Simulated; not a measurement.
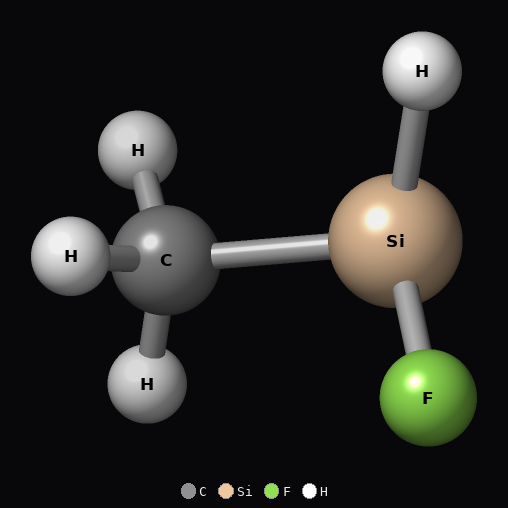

The species is neutral and a spin doublet. The computed structure is the end point of a PBE0-D4/def2-TZVP optimisation. No frequency run is at hand to confirm it as a minimum. Method: UKS PBE-D4/def2-TZVPP.

Predict the main results.

The species is CH4FSi.
- ⟨S²⟩ of the determinant: 0.752
- dispersion correction: −9.8 kJ/mol

Run time: the PBE-D4/def2-TZVPP run behind this (7 atoms in its input) needed 2.5 s (wall time) on 2 threads of Arm Neoverse V1. The host was shared, and the program was a development build.
